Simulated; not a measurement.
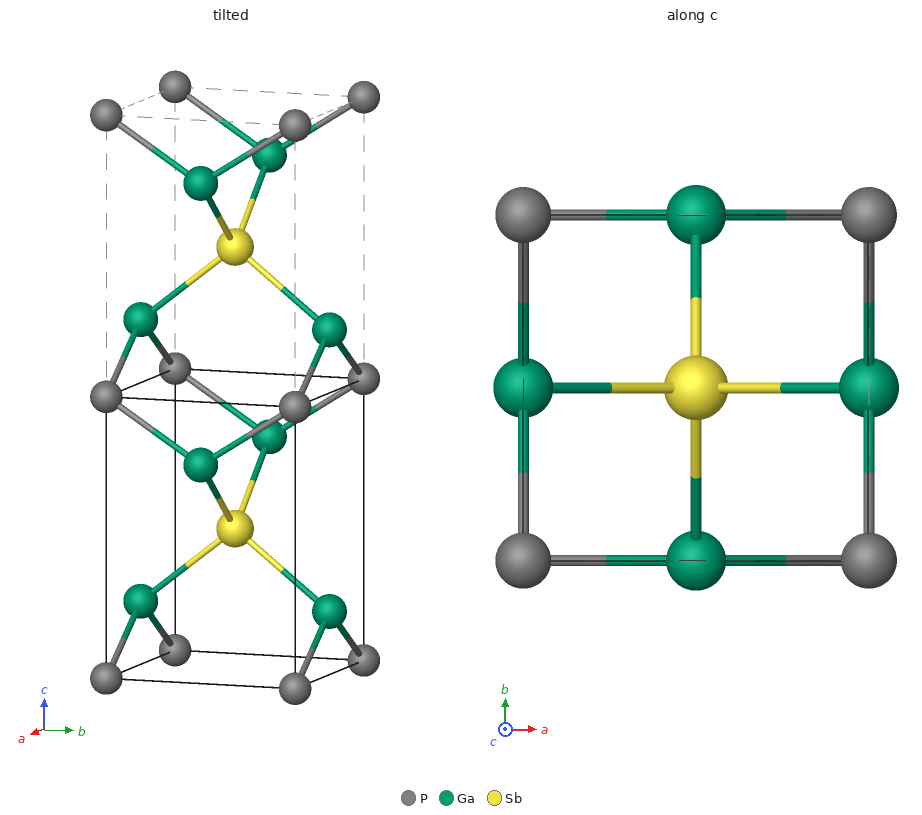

The image is a ball-and-stick drawing of a crystal, viewed slightly off an axis and along the c axis. The solid box is one conventional unit cell, and 1×1×2 cells are shown.

Ga$_{2}$SbP, space group P-4m2 (No. 115), a = 4.09 Å, b = 4.09 Å, c = 5.80 Å, α = 90.00°, β = 90.00°, γ = 90.00°.

Level of theory and settings: unnamed code, difference of finished runs, DFT, HSE06, plane waves, PAW, E_cut = 420 eV.

How large a gap does the method give, if there is one?

Answer. A semiconductor at this level, with a gap of 0.86 eV.

The model was built from a structure type filled with these elements by a generator (whether the compound takes this form wasn't checked). Earlier steps of the study may have refined or changed the cell and positions. The program was used for an electronic-structure calculation on it.
